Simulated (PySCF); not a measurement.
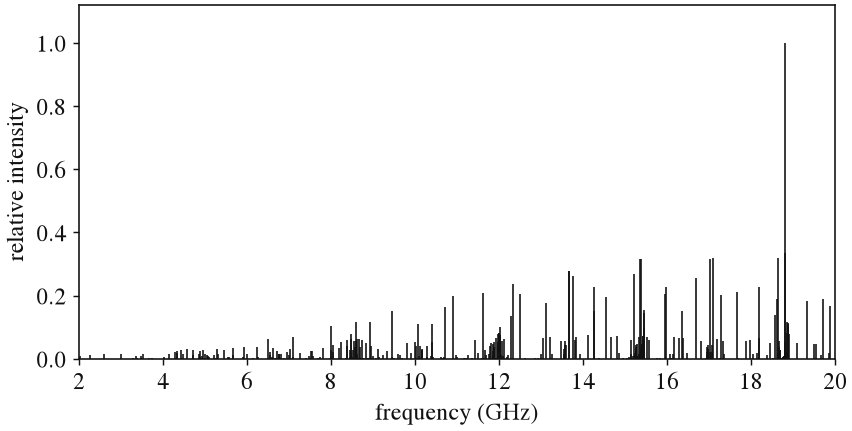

Simulated rotational absorption lines between 2 and 20 GHz at 2 K: rigid rotor with the equilibrium constants and dipole of one optimised conformer (PBE0-D3(BJ)/def2-SVP, PySCF), commonest isotopes; no centrifugal distortion, hyperfine structure, internal rotation or nuclear-spin weights; lines within 1 MHz of each other are summed.

Which molecule gives this spectrum?
A. C₅H₈F₃NO, SMILES CCC(=O)NCC(F)(F)F
B. C₈H₁₃FO, SMILES CO[C@@H]1C[C@H]2CC[C@@]2(F)C1
C. C₄H₉NSe, SMILES C=C(CN)[Se]C
D. C₉H₁₀, SMILES Cc1ccc2c(c1)CC2

Option B. Rotational constants A, B, C = 2.565, 0.8967, 0.7956 GHz, |μa|, |μb|, |μc| = 1.01, 2.22, 0.57 D.

Caveats: coarse grid, loose stop and no frequency check, small forces are noise and the end may be a saddle.

Cost: 4 timed runs behind this (PBE0-D3(BJ)/def2-SVP geometry optimisation; inputs of 15 to 23 atoms) took 1.8 to 7.2 min of wall time each, on one thread of AMD EPYC or Intel Xeon at 2.5 GHz. The hosts were shared with other jobs.
